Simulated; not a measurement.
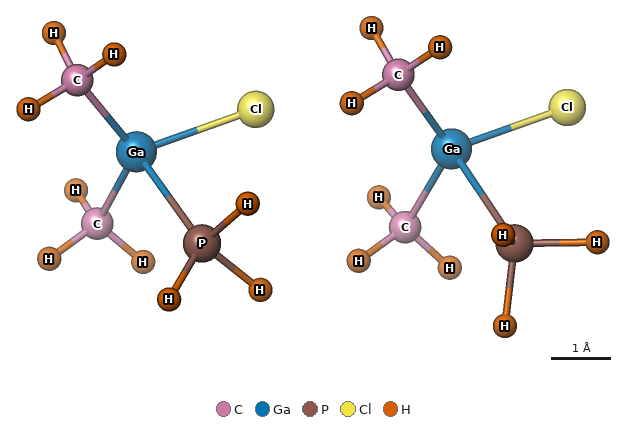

Two geometries of C2H9ClGaP, drawn at one scale. One is the start of a relaxation, the other its converged end. A ball-and-stick model, seen from a free direction.

These are results of an electronic-structure code, RKS PBE0-D4/def2-TZVP, not measurements. Settings: force threshold 0.005 eV/Å; at most 150 steps.

Q: Which one is relaxed?

A: The left one is the relaxed one. The start comes from PBE-D4/def2-SVP. After 21 accepted moves (25 points after the start) the energy has fallen by 0.092 eV. The largest force component goes from 0.62 to 0.0019 eV/Å. The line search rejected the trial steps at points 7, 18, 19, 23 of the run, counted from 0. The forces were under the threshold at step 5 (counted from 0), but the run went on from there. The largest move after the best rigid fit is that of an H atom, 1.22 Å. Largest moves by element: H 1.22 Å, Cl 0.34 Å, C 0.17 Å, Ga 0.11 Å, P 0.01 Å. Among the contacts that change: Ga–P 2.664 → 2.587 Å, H–P 1.434 → 1.414 Å, C–H 1.110 → 1.093 Å, C–Ga 1.980 → 1.969 Å. Among the angles between lasting bonds that change: Ga–P–H 123.3° → 113.0°, Ga–P–H 122.5° → 130.2°, P–Ga–Cl 92.1° → 85.8°. Among other motions, groups turn about Ga–P by about 60°. The run took 3.1 min on 4 threads of Arm Neoverse V2, on a shared host.
